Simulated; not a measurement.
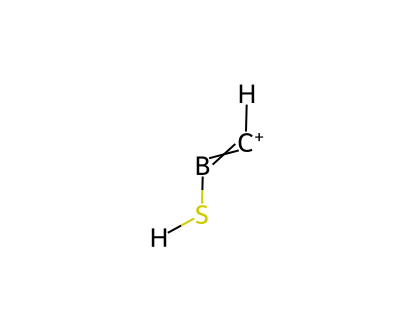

Structural formula above. State: charge +1, singlet. Computed geometry: PBE0-D4/def2-TZVP optimisation. No frequency run is at hand to confirm it as a minimum.

What does the molecule look like in three dimensions?

It has 5 atoms: 1 carbon, 2 hydrogen, 1 boron and 1 sulfur (CH2BS(+)). Its SMILES string is `[CH+]=BS`. All atoms lie on one plane. Coordination: 1 C linear; 1 B linear; 1 S bent.

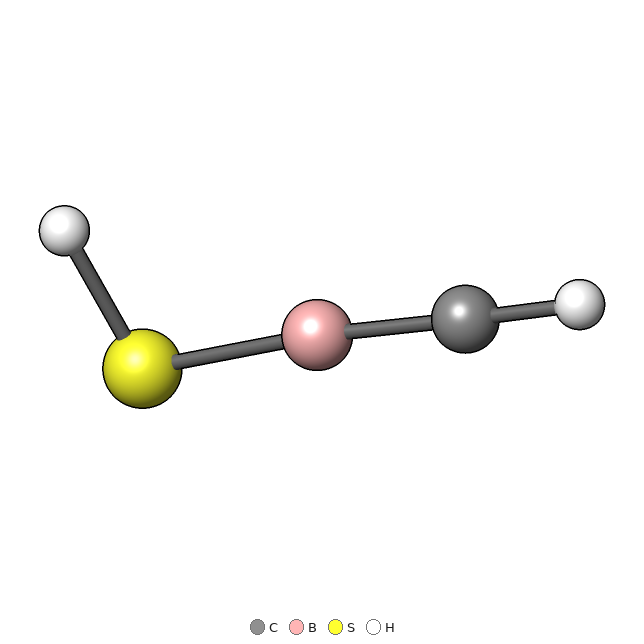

The PBE0-D4/def2-TZVP relaxation behind this (5 atoms in its input) took 9 s of wall time on 2 threads of Arm Neoverse V1. The host was shared, and the program was a development build.
